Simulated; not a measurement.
# Breaking a chain at one bond: linear Bi chain

Runs of a linear Bi chain, by PBEsol; each point is a run of its own. Spin–orbit coupling is left out, which changes the bands of Bi strongly. Both spins are treated alike. The vertical scale is logarithmic.

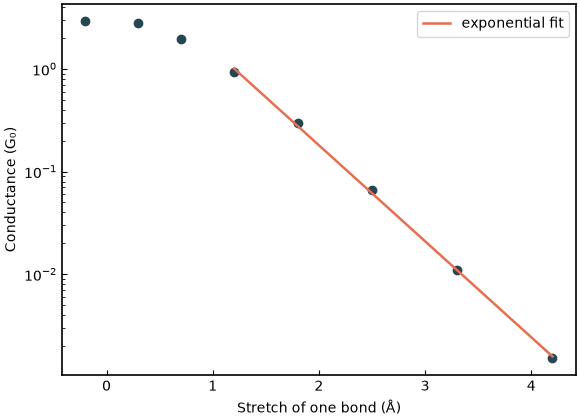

With the bond near its usual length the chain conducts 2.93 G₀; stretched by 4.2 Å it has 0.0015 G₀ left. Beyond 0.9 Å of stretch the conductance falls by a factor e for every 0.46 Å, which is a decay of β = 2.15 per Å.

| Stretch of one bond (Å) | Conductance (G₀) |
| --- | --- |
| −0.2 | 2.93 |
| 0.3 | 2.79 |
| 0.7 | 1.97 |
| 1.2 | 0.930 |
| 1.8 | 0.294 |
| 2.5 | 0.0657 |
| 3.3 | 0.0110 |
| 4.2 | 0.00151 |

Values given without a source come from calculations.

Wall times in the study that this comes from, which may hold more runs than are used here (SCF, transmission and DOS, PBEsol, Bi, 12 atoms, k-mesh 1×1×4, cutoff 420 eV): 8 runs, 33 to 43 s each, on 4 threads of Arm Neoverse V2, shared host.
